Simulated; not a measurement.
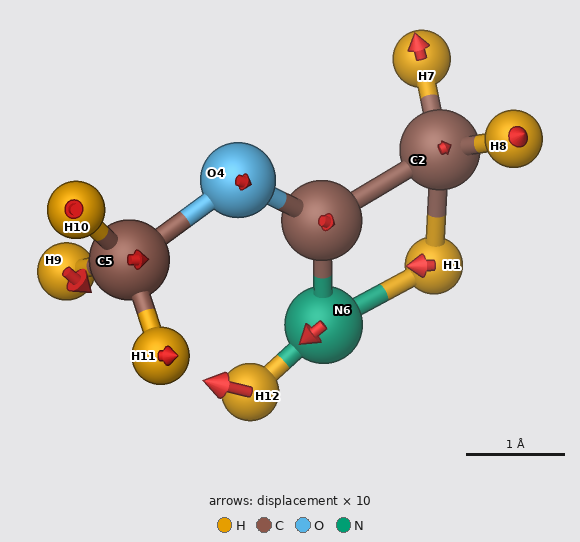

This is a constrained relaxation of C3H7NO. The starting structure is drawn; red arrows show the displacements, magnified 10 times. The two geometries are superimposed by the best rigid fit.

A ball-and-stick model, seen at a tilt.

The reaction that was planned forms H1–N6 and breaks H1–C2 (atoms numbered from 1 in input order).

The calculation used RKS PBE0-D4/def2-SVP.

Input
```yaml
crystal:
  periodic: [false, false, false]
  atoms:
    - {symbol: H, position_ang: [-0.350400, -1.783100, -1.054500]}
    - {symbol: C, position_ang: [0.985900, -1.470000, -0.846800]}
    - {symbol: C, position_ang: [0.172700, -0.398000, -0.232600]}
    - {symbol: O, position_ang: [0.645000, 0.660300, 0.401800]}
    - {symbol: C, position_ang: [-0.274600, 1.598000, 0.934900]}
    - {symbol: N, position_ang: [-1.033500, -0.761400, -0.467300]}
    - {symbol: H, position_ang: [1.589000, -1.157900, -1.688200]}
    - {symbol: H, position_ang: [1.560900, -2.059300, -0.145300]}
    - {symbol: H, position_ang: [-0.865700, 2.062900, 0.138400]}
    - {symbol: H, position_ang: [0.325300, 2.357600, 1.435600]}
    - {symbol: H, position_ang: [-0.944200, 1.122300, 1.659300]}
    - {symbol: H, position_ang: [-1.810300, -0.171400, -0.135200]}
basis:
  gaussian: {orbitals: def2-SVP}
hamiltonian: {xc: pbe0, dispersion: d4}
relax: {f_tol: 0.08, max_steps: 120, escape_saddle: false, constraints: [{distance: [0, 5]}, {distance: [0, 1]}]}
```

Atoms of which element are displaced furthest, and by how much?

Answer. Hydrogen: up to 0.057 Å, against 0.034 Å for nitrogen.

What happened in the run?

Answer. The largest move after the best rigid fit is that of H12, 0.057 Å. Largest moves by element: H 0.057 Å, N 0.034 Å, C 0.023 Å, O 0.017 Å. Among the contacts that change: C2–H7 1.081 → 1.100 Å, C3–N6 1.281 → 1.293 Å, O4–C5 1.417 → 1.409 Å, C5–H11 1.095 → 1.102 Å. Among the angles between lasting bonds that change: H1–C2–C3 72.3° → 70.0°, C2–C3–N6 103.6° → 106.0°. The optimiser took 4 steps.

The PBE0-D4/def2-SVP run behind this (12 atoms in its input) took 6.5 s of wall time on 4 threads (processor not recorded). The program was a development build.
